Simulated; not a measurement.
A series of calculations on AlNH$_{4}$F$_{2}$

### Relaxation

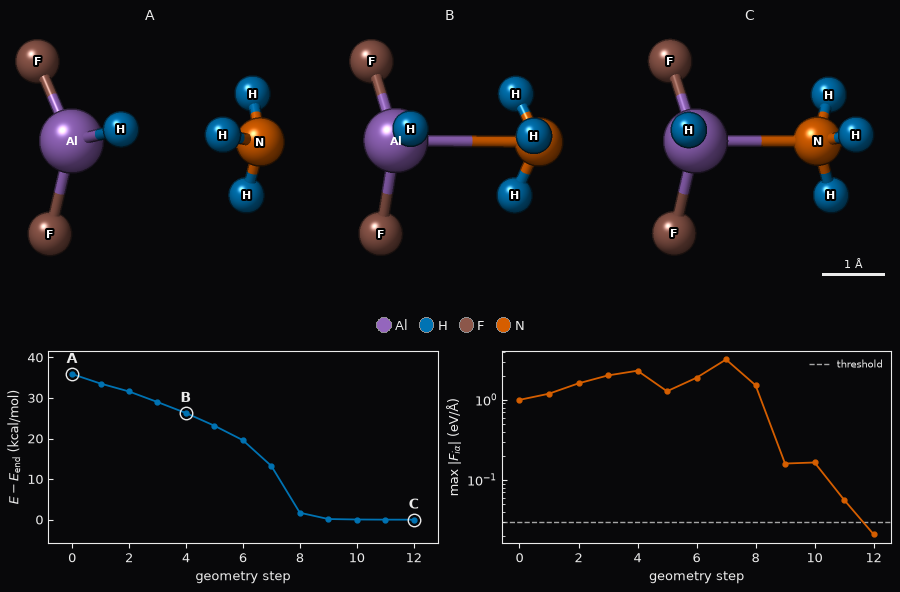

Frames of a relaxation of AlNH4F2, marked on the history of the run. A ball-and-stick model, seen face on.

The run was meant to prepare an end point of a later path (reaction) calculation, from a guessed geometry; whether the relaxed structure still is that end point isn't judged here.

Level of theory: RKS B3LYP-D4/def2-SVP. (no spin polarisation; force threshold 0.03 eV/Å; at most 50 steps)

Describe the path.

The energy falls by 35.9 kcal/mol in 12 geometry steps. Largest force component: 1 eV/Å at the start, 0.021 eV/Å at the end. The N atom moves most after the best rigid fit: 0.70 Å. By element the largest moves are N 0.70 Å, H 0.60 Å, F 0.54 Å, Al 0.39 Å. Some distances before and after: Al–N 3.107 → 2.043 Å, Al–F 1.659 → 1.683 Å, Al–H 1.560 → 1.579 Å, H–N 1.039 → 1.023 Å. New bonds form, among them: Al–N (3.11 → 2.04 Å). Bond angles that change, for instance: F–Al–F 118.0° → 114.8°, H–Al–F 121.3° → 118.2°, H–N–H 110.3° → 107.9°. From step 0 to 4: an H atom moves most (0.60 Å), energy −9.61 kcal/mol. From step 4 to 12: an H atom moves most (0.39 Å), energy −26.3 kcal/mol.

| step | E − E(0), kcal/mol | largest force component, eV/Å |
| --- | --- | --- |
| 0 | 0.00 | 0.9982 |
| 1 | -2.35 | 1.1916 |
| 2 | -4.30 | 1.6045 |
| 3 | -6.90 | 2.0147 |
| 4 | -9.61 | 2.3067 |
| 5 | -12.74 | 1.2781 |
| 6 | -16.31 | 1.8836 |
| 7 | -22.66 | 3.1835 |
| 8 | -34.19 | 1.5198 |
| 9 | -35.74 | 0.1603 |
| 10 | -35.86 | 0.1652 |
| 11 | -35.89 | 0.0566 |
| 12 | -35.90 | 0.0210 |

### Relaxation

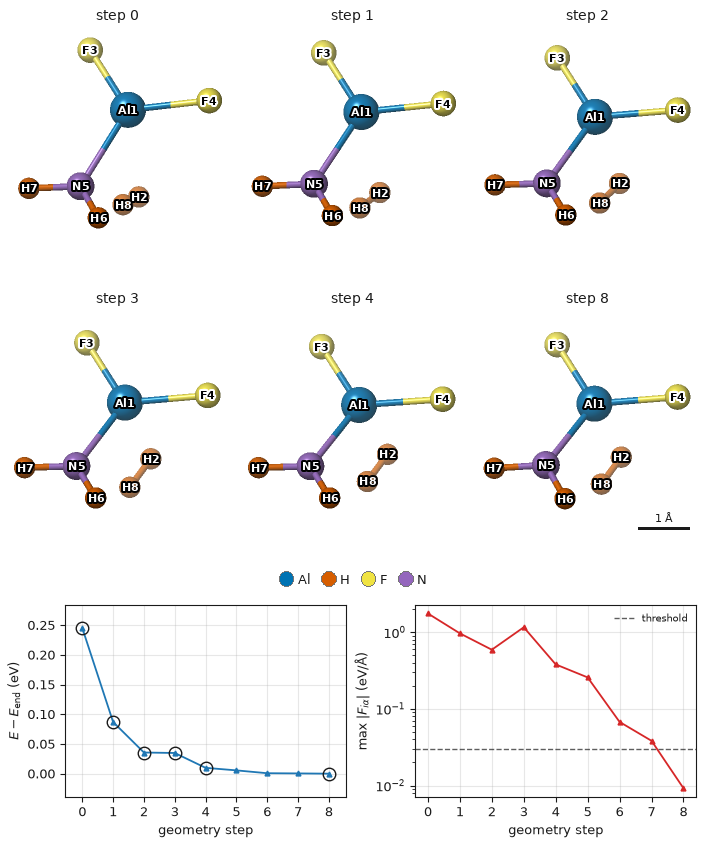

Frames of a relaxation of AlNH4F2, marked on the history of the run. Style: ball-and-stick. Shown from a free direction.

The run was meant to prepare an end point of a later path (reaction) calculation, from a guessed geometry; whether the relaxed structure still is that end point isn't judged here.

All numbers below come from RKS B3LYP-D4/def2-SVP. (no spin polarisation; force threshold 0.03 eV/Å; at most 50 steps)

What happens along the run?

After 8 geometry steps the energy has fallen by 0.245 eV. Largest force component: 1.8 eV/Å at the start, 0.0092 eV/Å at the end. The largest move after the best rigid fit is that of H2, 0.51 Å. Largest moves by element: H 0.51 Å, F 0.34 Å, N 0.24 Å, Al 0.24 Å. Near-neighbour distances that change, for instance: Al1–H2 2.757 → 2.344 Å, Al1–H8 2.404 → 2.280 Å, Al1–N5 1.854 → 1.758 Å, H2–H8 0.723 → 0.765 Å. Among the angles between lasting bonds that change: Al1–N5–H6 122.5° → 124.5°. From step 0 to 1: H2 moves most (0.19 Å), energy −0.158 eV. From step 1 to 2: H2 moves most (0.19 Å), energy −0.051 eV. From step 2 to 3: H2 moves most (0.19 Å), energy −0.001 eV. From step 3 to 4: H8 moves most (0.12 Å), energy −0.025 eV. From step 4 to 8: H atoms move most (0.06 Å), energy −0.010 eV.

```json
{"step": "0", "E − E(0), eV": "0.0000", "largest force component, eV/Å": "1.7602"}
{"step": "1", "E − E(0), eV": "-0.1582", "largest force component, eV/Å": "0.9686"}
{"step": "2", "E − E(0), eV": "-0.2095", "largest force component, eV/Å": "0.5925"}
{"step": "3", "E − E(0), eV": "-0.2103", "largest force component, eV/Å": "1.1636"}
{"step": "4", "E − E(0), eV": "-0.2353", "largest force component, eV/Å": "0.3811"}
{"step": "5", "E − E(0), eV": "-0.2395", "largest force component, eV/Å": "0.2578"}
{"step": "6", "E − E(0), eV": "-0.2443", "largest force component, eV/Å": "0.0677"}
{"step": "7", "E − E(0), eV": "-0.2447", "largest force component, eV/Å": "0.0384"}
{"step": "8", "E − E(0), eV": "-0.2451", "largest force component, eV/Å": "0.0092"}
```

Limits of the set-up: the start holds two separate molecules, 2.3 Å apart at their closest, whose relative position is a soft coordinate.

### Path

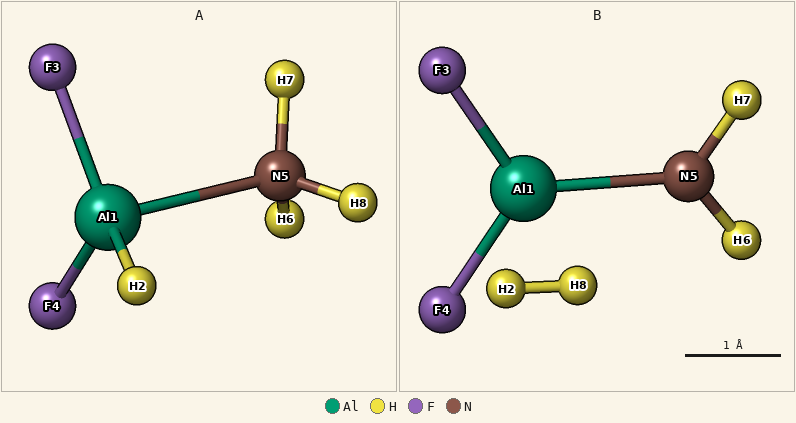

The two relaxed end points of a path for AlNH₄F₂. A ball-and-stick model, seen at a tilt.

Computed with RKS B3LYP-D4/def2-SVP.

Run with 9 movable images; climbing image; force threshold 0.05 eV/Å; iteration limit 60.

Start:
```xyz
8

Al    0.0090   -0.0461    0.2238
H    -0.2336    0.9048    1.4614
F     1.5388   -0.0610   -0.4788
F    -1.2633   -0.2916   -0.8509
N     0.0678   -1.9511    0.9590
H    -0.6638   -2.4974    0.4960
H     0.9718   -2.3638    0.7124
H    -0.0587   -2.0399    1.9698
```

End:
```xyz
8

Al    0.0993   -0.6683   -0.0996
H    -0.2382    0.5044    1.9018
F     1.4818    0.2375   -0.2517
F    -1.3260   -0.0088   -0.6363
N     0.1738   -2.3495    0.4103
H    -0.6171   -2.9855    0.4129
H     1.0287   -2.8447    0.6424
H    -0.2342   -0.2311    2.1129
```

> Predict the minimum-energy path and its barrier.

The highest point, image 6, lies 148.8 kJ/mol above the start and 64.9 kJ/mol above the end; the end is at +83.9 kJ/mol relative to the start. Breaking: Al1–H2 (1.58 → 1.80 at the top → 2.34 Å), N5–H8 (1.02 → 1.43 at the top → 2.75 Å). Forming: H2–H8 (2.99 → 1.01 at the top → 0.77 Å). The band is converged.

Energies of the converged images:

```json
{"image": "0", "path (Å)": "0.00", "E (kJ/mol)": "0.0"}
{"image": "1", "path (Å)": "0.29", "E (kJ/mol)": "2.4"}
{"image": "2", "path (Å)": "0.58", "E (kJ/mol)": "10.3"}
{"image": "3", "path (Å)": "0.87", "E (kJ/mol)": "25.5"}
{"image": "4", "path (Å)": "1.16", "E (kJ/mol)": "53.2"}
{"image": "5", "path (Å)": "1.45", "E (kJ/mol)": "109.0"}
{"image": "6", "path (Å)": "1.74", "E (kJ/mol)": "148.8"}
{"image": "7", "path (Å)": "2.09", "E (kJ/mol)": "120.8"}
{"image": "8", "path (Å)": "2.43", "E (kJ/mol)": "95.4"}
{"image": "9", "path (Å)": "2.78", "E (kJ/mol)": "85.8"}
{"image": "10", "path (Å)": "3.13", "E (kJ/mol)": "83.9"}
```

The geometry at the top of the path:

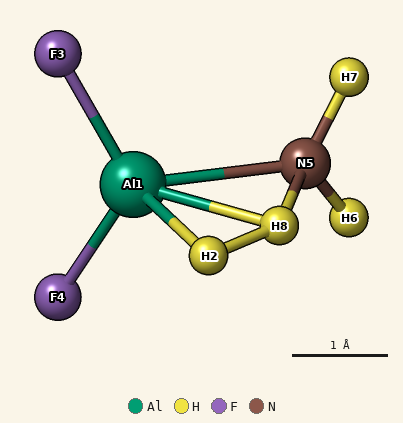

Wall times: B3LYP-D4/def2-SVP relaxation (2 runs, 8 atoms), 22 to 35 s each; B3LYP-D4/def2-SVP vibrational analysis, 74 s; B3LYP-D4/def2-SVP path search (8 atoms), 3.9 min. They ran on one thread of AMD EPYC 7R43 (Zen 3). Launch command: `dft run input.yaml --threads 1 --pin off --max-ram 2048MiB --backend cpu --events-out ev --progress --plain --runs-dir out`. The times give a sense of scale, and aren't a controlled comparison. The hosts were shared, and the program was a development build.
